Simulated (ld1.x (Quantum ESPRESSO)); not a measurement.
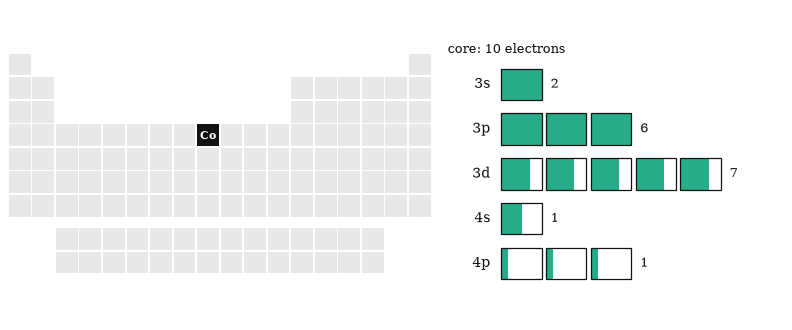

Left, the place of cobalt in the periodic table; right, the valence shells of the reference configuration: a box for each of the 2l + 1 orbitals, shaded by the share of the shell that is filled, with the electron count at the right.

**Run report: Co, pseudopotential generation (part 1 of 2)**

System: cobalt (Co, Z = 27), core [Ne], reference valence 3s2 3p6 3d7 4s1 4p1, valence charge 17.
Method: TM potential, PBE, scalar-relativistic, made with ld1.x (Quantum ESPRESSO) 7.5.

**The program's output**
```
     Program LD1 v.7.5
     --------------------------- All-electron run ----------------------------

     Co
     scalar relativistic calculation

     atomic number is 27.00
     dft =PBE   lsd =0 sic =0 latt =0  beta=0.20 tr2=1.0E-14
     Exchange-correlation= PBE
                           (   1   4   3   4   0   0   0)
     mesh =1193 r(mesh) =  99.89935 a.u. xmin = -7.00 dx = 0.01250
     1 Ry =  13.60569312 eV, c = 137.03599908

     n l     nl                  e(Ry)          e(Ha)          e(eV)
     1 0     1S 1( 2.00)      -558.2199      -279.1100     -7594.9688
     2 0     2S 1( 2.00)       -66.2053       -33.1027      -900.7695
     2 1     2P 1( 6.00)       -56.7199       -28.3600      -771.7137
     3 0     3S 1( 2.00)        -7.6633        -3.8317      -104.2649
     3 1     3P 1( 6.00)        -4.9613        -2.4807       -67.5022
     3 2     3D 1( 7.00)        -0.7359        -0.3680       -10.0128
     4 0     4S 1( 1.00)        -0.4867        -0.2434        -6.6223
     4 1     4P 1( 1.00)        -0.1558        -0.0779        -2.1191

     final scf error:  1.4E-15 reached in  29 iterations

     Etot =   -2785.975082 Ry,   -1392.987541 Ha,  -37905.122020 eV

     Ekin =    2821.947597 Ry,    1410.973799 Ha,   38394.553017 eV
     Encl =   -6670.647938 Ry,   -3335.323969 Ha,  -90758.788783 eV
     Eh   =    1181.238275 Ry,     590.619137 Ha,   16071.565474 eV
     Exc  =    -118.513016 Ry,     -59.256508 Ha,   -1612.451728 eV

     normalization and overlap integrals

     s(1S/1S) =  1.000000  <r> =   0.0562  <r2> =    0.0042  r(max) =   0.0366
     s(2S/2S) =  1.000000  <r> =   0.2555  <r2> =    0.0770  r(max) =   0.2131
     s(2P/2P) =  1.000000  <r> =   0.2250  <r2> =    0.0622  r(max) =   0.1723
     s(3S/3S) =  1.000000  <r> =   0.7738  <r2> =    0.6916  r(max) =   0.6648
     s(3P/3P) =  1.000000  <r> =   0.8162  <r2> =    0.7864  r(max) =   0.6816
     s(3D/3D) =  1.000000  <r> =   1.0585  <r2> =    1.5055  r(max) =   0.6648
     s(4S/4S) =  1.000000  <r> =   2.8088  <r2> =    9.1805  r(max) =   2.2629
     s(4P/4P) =  1.000000  <r> =   4.0803  <r2> =   19.9835  r(max) =   3.0931

     ------------------------ End of All-electron run ------------------------

     --------------------- Generating NC pseudopotential ---------------------

      Generating local pot.: lloc=2, matching radius rcloc =   1.7000

      Wfc   3S  rcut= 0.909  Using Troullier-Martins method

      Wfc   3P  rcut= 0.909  Using Troullier-Martins method

     ------------------- End of pseudopotential generation -------------------

     --------------------------- All-electron run ----------------------------

     Co
     scalar relativistic calculation

     atomic number is 27.00
     dft =PBE   lsd =0 sic =0 latt =0  beta=0.20 tr2=1.0E-14
     Exchange-correlation= PBE
                           (   1   4   3   4   0   0   0)
     mesh =1193 r(mesh) =  99.89935 a.u. xmin = -7.00 dx = 0.01250
     1 Ry =  13.60569312 eV, c = 137.03599908

     n l     nl                  e(Ry)          e(Ha)          e(eV)
     1 0     1S 1( 2.00)      -558.2199      -279.1100     -7594.9688
     2 0     2S 1( 2.00)       -66.2053       -33.1027      -900.7695
     2 1     2P 1( 6.00)       -56.7199       -28.3600      -771.7137
     3 0     3S 1( 2.00)        -7.6633        -3.8317      -104.2649
     3 1     3P 1( 6.00)        -4.9613        -2.4807       -67.5022
     3 2     3D 1( 7.00)        -0.7359        -0.3680       -10.0128
     4 0     4S 1( 1.00)        -0.4867        -0.2434        -6.6223
     4 1     4P 1( 1.00)        -0.1558        -0.0779        -2.1191

     final scf error:  1.4E-15 reached in  29 iterations

     Etot =   -2785.975082 Ry,   -1392.987541 Ha,  -37905.122020 eV

     Ekin =    2821.947597 Ry,    1410.973799 Ha,   38394.553017 eV
     Encl =   -6670.647938 Ry,   -3335.323969 Ha,  -90758.788783 eV
     Eh   =    1181.238275 Ry,     590.619137 Ha,   16071.565474 eV
     Exc  =    -118.513016 Ry,     -59.256508 Ha,   -1612.451728 eV

     normalization and overlap integrals

     s(1S/1S) =  1.000000  <r> =   0.0562  <r2> =    0.0042  r(max) =   0.0366
     s(2S/2S) =  1.000000  <r> =   0.2555  <r2> =    0.0770  r(max) =   0.2131
     s(2P/2P) =  1.000000  <r> =   0.2250  <r2> =    0.0622  r(max) =   0.1723
     s(3S/3S) =  1.000000  <r> =   0.7738  <r2> =    0.6916  r(max) =   0.6648
     s(3P/3P) =  1.000000  <r> =   0.8162  <r2> =    0.7864  r(max) =   0.6816
     s(3D/3D) =  1.000000  <r> =   1.0585  <r2> =    1.5055  r(max) =   0.6648
     s(4S/4S) =  1.000000  <r> =   2.8088  <r2> =    9.1805  r(max) =   2.2629
     s(4P/4P) =  1.000000  <r> =   4.0803  <r2> =   19.9835  r(max) =   3.0931

     ------------------------ End of All-electron run ------------------------

     Computing logarithmic derivative in   1.84123

       Warning: n=1, l=0 expected 0 nodes, found 1
       Setting wfc to zero for this iteration
       (This warning will only be printed once per wavefunction)

       Warning: n=2, l=1 expected 0 nodes, found 1
       Setting wfc to zero for this iteration
       (This warning will only be printed once per wavefunction)

     Computing logarithmic derivative in   1.84123
     Computing the partial wave expansion
     R is outside the sphere for l=    0 j= 0.00
     R is outside the sphere for l=    1 j= 0.00
       no projector for channel:   2

     ---------------------- Testing the pseudopotential ----------------------

     Co
     scalar relativistic calculation

     atomic number is 27.00   valence charge is 17.00
     dft =PBE   lsd =0 sic =0 latt =0  beta=0.20 tr2=1.0E-14
     mesh =1193 r(mesh) =  99.89935 xmin = -7.00 dx = 0.01250

     n l     nl             e AE (Ry)        e PS (Ry)    De AE-PS (Ry)
     1 0     3S   1( 2.00)       -7.66333       -7.66344        0.00011
     2 1     3P   1( 6.00)       -4.96132       -4.96143        0.00011
     3 2     3D   1( 7.00)       -0.73593       -0.73593        0.00000
     2 0     4S   1( 1.00)       -0.48673       -0.45957       -0.02717  !
     3 1     4P   1( 1.00)       -0.15575       -0.13668       -0.01907  !

     eps = 6.1E-15  iter = 27

     Etot =   -2785.975082 Ry,   -1392.987541 Ha,  -37905.122020 eV
     Etotps =  -282.560977 Ry,    -141.280488 Ha,   -3844.437936 eV

     Ekin =     139.375827 Ry,      69.687914 Ha,    1896.304734 eV
     Encl =    -675.000261 Ry,    -337.500130 Ha,   -9183.846406 eV
     Ehrt =     240.307492 Ry,     120.153746 Ha,    3269.549987 eV
     Ecxc =     -28.479554 Ry,     -14.239777 Ha,    -387.484066 eV
     Epseu=      41.235519 Ry,      20.617759 Ha,     561.037815 eV

     ---------------------- End of pseudopotential test ----------------------
```

**Output of the test run (extracts)**
```
     ---------------------- Testing the pseudopotential ----------------------

     Co
     scalar relativistic calculation

     atomic number is 27.00   valence charge is 17.00
     dft =PBE   lsd =0 sic =0 latt =0  beta=0.20 tr2=1.0E-14
     mesh =1193 r(mesh) =  99.89935 xmin = -7.00 dx = 0.01250

     n l     nl             e AE (Ry)        e PS (Ry)    De AE-PS (Ry)
     1 0     3S   1( 2.00)       -7.66333       -7.66344        0.00011
     2 1     3P   1( 6.00)       -4.96132       -4.96143        0.00011
     3 2     3D   1( 7.00)       -0.73593       -0.73593        0.00000
     2 0     4S   1( 1.00)       -0.48673       -0.45957       -0.02717  !
     3 1     4P   1( 1.00)       -0.15575       -0.13668       -0.01907  !

     eps = 5.7E-15  iter = 25

     Etot =   -2785.975082 Ry,   -1392.987541 Ha,  -37905.122020 eV
     Etotps =  -282.560976 Ry,    -141.280488 Ha,   -3844.437924 eV

     Ekin =     139.375828 Ry,      69.687914 Ha,    1896.304742 eV
     Encl =    -675.000260 Ry,    -337.500130 Ha,   -9183.846396 eV
     Ehrt =     240.307491 Ry,     120.153746 Ha,    3269.549980 eV
     Ecxc =     -28.479554 Ry,     -14.239777 Ha,    -387.484066 eV
     Epseu=      41.235519 Ry,      20.617759 Ha,     561.037814 eV

     ---------------------- End of pseudopotential test ----------------------

     ---------------------- Testing the pseudopotential ----------------------

     Co
     scalar relativistic calculation

     atomic number is 27.00   valence charge is 17.00
     dft =PBE   lsd =0 sic =0 latt =0  beta=0.20 tr2=1.0E-14
     mesh =1193 r(mesh) =  99.89935 xmin = -7.00 dx = 0.01250

     n l     nl             e AE (Ry)        e PS (Ry)    De AE-PS (Ry)
     1 0     3S   1( 2.00)       -7.52658       -7.50608       -0.02051  !
     2 1     3P   1( 6.00)       -4.82419       -4.80379       -0.02039  !
     3 2     3D   1( 7.00)       -0.60298       -0.58482       -0.01816  !
     2 0     4S   1( 2.00)       -0.40202       -0.36692       -0.03510  !
     3 1     4P   1( 0.00)       -0.09383       -0.07241       -0.02143  !

     eps = 7.8E-16  iter = 27

     Etot =   -2786.294851 Ry,   -1393.147426 Ha,  -37909.472698 eV
     Etotps =  -282.869861 Ry,    -141.434930 Ha,   -3848.640521 eV
     dEtot_ae =      -0.319769 Ry
     dEtot_ps =      -0.308885 Ry,   Delta E=      -0.010884 Ry

     Ekin =     138.786166 Ry,      69.393083 Ha,    1888.281987 eV
     Encl =    -677.651660 Ry,    -338.825830 Ha,   -9219.920535 eV
     Ehrt =     242.834930 Ry,     121.417465 Ha,    3303.937535 eV
     Ecxc =     -28.583929 Ry,     -14.291965 Ha,    -388.904170 eV
     Epseu=      41.744633 Ry,      20.872316 Ha,     567.964663 eV

     ---------------------- End of pseudopotential test ----------------------

     ---------------------- Testing the pseudopotential ----------------------

     Co
     scalar relativistic calculation

     atomic number is 27.00   valence charge is 17.00
     dft =PBE   lsd =0 sic =0 latt =0  beta=0.20 tr2=1.0E-14
     mesh =1193 r(mesh) =  99.89935 xmin = -7.00 dx = 0.01250

     n l     nl             e AE (Ry)        e PS (Ry)    De AE-PS (Ry)
     1 0     3S   1( 2.00)       -8.17488       -8.14145       -0.03343  !
     2 1     3P   1( 6.00)       -5.47350       -5.43997       -0.03353  !
     3 2     3D   1( 7.00)       -1.24646       -1.21485       -0.03161  !
     2 0     4S   1( 1.00)       -0.93803       -0.88704       -0.05099  !
     3 1     4P   1( 0.00)       -0.54886       -0.50181       -0.04705  !

     eps = 5.9E-15  iter = 31

     Etot =   -2785.631149 Ry,   -1392.815574 Ha,  -37900.442564 eV
     Etotps =  -282.249486 Ry,    -141.124743 Ha,   -3840.199886 eV
     dEtot_ae =       0.343934 Ry
     dEtot_ps =       0.311490 Ry,   Delta E=       0.032444 Ry

     Ekin =     139.245382 Ry,      69.622691 Ha,    1894.529942 eV
     Encl =    -666.967723 Ry,    -333.483861 Ha,   -9074.558161 eV
     Ehrt =     232.452889 Ry,     116.226445 Ha,    3162.682679 eV
     Ecxc =     -28.237427 Ry,     -14.118714 Ha,    -384.189771 eV
     Epseu=      41.257393 Ry,      20.628696 Ha,     561.335426 eV

     ---------------------- End of pseudopotential test ----------------------

     ---------------------- Testing the pseudopotential ----------------------

     Co
     scalar relativistic calculation

     atomic number is 27.00   valence charge is 17.00
     dft =PBE   lsd =0 sic =0 latt =0  beta=0.20 tr2=1.0E-14
     mesh =1193 r(mesh) =  99.89935 xmin = -7.00 dx = 0.01250

     n l     nl             e AE (Ry)        e PS (Ry)    De AE-PS (Ry)
     1 0     3S   1( 2.00)       -8.92863       -8.89727       -0.03136  !
     2 1     3P   1( 6.00)       -6.22769       -6.19574       -0.03195  !
     3 2     3D   1( 7.00)       -1.98916       -1.95633       -0.03283  !
     2 0     4S   1( 0.00)       -1.53869       -1.47797       -0.06073  !
     3 1     4P   1( 0.00)       -1.07841       -1.00574       -0.07267  !

     eps = 2.7E-15  iter = 45

     Etot =   -2784.397424 Ry,   -1392.198712 Ha,  -37883.656885 eV
     Etotps =  -281.072186 Ry,    -140.536093 Ha,   -3824.181909 eV
     dEtot_ae =       1.577658 Ry
     dEtot_ps =       1.488790 Ry,   Delta E=       0.088869 Ry

     Ekin =     139.770625 Ry,      69.885313 Ha,    1901.676238 eV
     Encl =    -654.181896 Ry,    -327.090948 Ha,   -8900.598119 eV
     Ehrt =     220.816311 Ry,     110.408155 Ha,    3004.358958 eV
     Ecxc =     -27.871053 Ry,     -13.935527 Ha,    -379.204996 eV
     Epseu=      40.393827 Ry,      20.196913 Ha,     549.586011 eV

     ---------------------- End of pseudopotential test ----------------------

     ---------------------- Testing the pseudopotential ----------------------

     Co
     scalar relativistic calculation

     atomic number is 27.00   valence charge is 17.00
     dft =PBE   lsd =0 sic =0 latt =0  beta=0.20 tr2=1.0E-14
     mesh =1193 r(mesh) =  99.89935 xmin = -7.00 dx = 0.01250

     n l     nl             e AE (Ry)        e PS (Ry)    De AE-PS (Ry)
     1 0     3S   1( 2.00)       -7.33578       -7.31386       -0.02192  !
     2 1     3P   1( 6.00)       -4.63891       -4.61705       -0.02186  !
     3 2     3D   1( 7.50)       -0.44423       -0.42679       -0.01744  !
     2 0     4S   1( 1.50)       -0.35944       -0.32401       -0.03543  !
     3 1     4P   1( 0.00)       -0.07538       -0.05750       -0.01787  !

     eps = 8.6E-15  iter = 27

     Etot =   -2786.365447 Ry,   -1393.182723 Ha,  -37910.433198 eV
     Etotps =  -282.949369 Ry,    -141.474685 Ha,   -3849.722287 eV
     dEtot_ae =      -0.390364 Ry
     dEtot_ps =      -0.388393 Ry,   Delta E=      -0.001971 Ry

     Ekin =     140.499389 Ry,      70.249695 Ha,    1911.591576 eV
     Encl =    -681.288649 Ry,    -340.644325 Ha,   -9269.404289 eV
     Ehrt =     245.645034 Ry,     122.822517 Ha,    3342.170945 eV
     Ecxc =     -28.864595 Ry,     -14.432298 Ha,    -392.722826 eV
     Epseu=      41.059452 Ry,      20.529726 Ha,     558.642307 eV

     ---------------------- End of pseudopotential test ----------------------

     ---------------------- Testing the pseudopotential ----------------------

     Co
     scalar relativistic calculation

     atomic number is 27.00   valence charge is 17.00
     dft =PBE   lsd =0 sic =0 latt =0  beta=0.20 tr2=1.0E-14
     mesh =1193 r(mesh) =  99.89935 xmin = -7.00 dx = 0.01250

     n l     nl             e AE (Ry)        e PS (Ry)    De AE-PS (Ry)
     1 0     3S   1( 2.00)       -8.74905       -8.72300       -0.02606  !
     2 1     3P   1( 5.00)       -6.03170       -5.99959       -0.03210  !
     3 2     3D   1( 7.00)       -1.73413       -1.68283       -0.05130  !
     2 0     4S   1( 2.00)       -1.07563       -1.03053       -0.04510  !
     3 1     4P   1( 0.00)       -0.63820       -0.57295       -0.06525  !

     eps = 1.8E-15  iter = 24

     Etot =   -2780.891001 Ry,   -1390.445501 Ha,  -37835.949570 eV
     Etotps =  -277.488182 Ry,    -138.744091 Ha,   -3775.419047 eV
     dEtot_ae =       5.084081 Ry
     dEtot_ps =       5.072794 Ry,   Delta E=       0.011287 Ry

     Ekin =     139.930493 Ry,      69.965247 Ha,    1903.851349 eV
     Encl =    -654.038120 Ry,    -327.019060 Ha,   -8898.641957 eV
     Ehrt =     224.448788 Ry,     112.224394 Ha,    3053.781328 eV
     Ecxc =     -27.336245 Ry,     -13.668122 Ha,    -371.928555 eV
     Epseu=      39.506902 Ry,      19.753451 Ha,     537.518789 eV

     ---------------------- End of pseudopotential test ----------------------
```

(Continued in part 2.) Outcome of the run: generated; the pseudo-atom misses its reference levels by up to 0.37 eV (4s, which has no pseudo-wave of its own); ld1.x warns of wrong node counts.

Cost: the run behind this took 1.3 s (wall time) on one thread (processor not recorded).
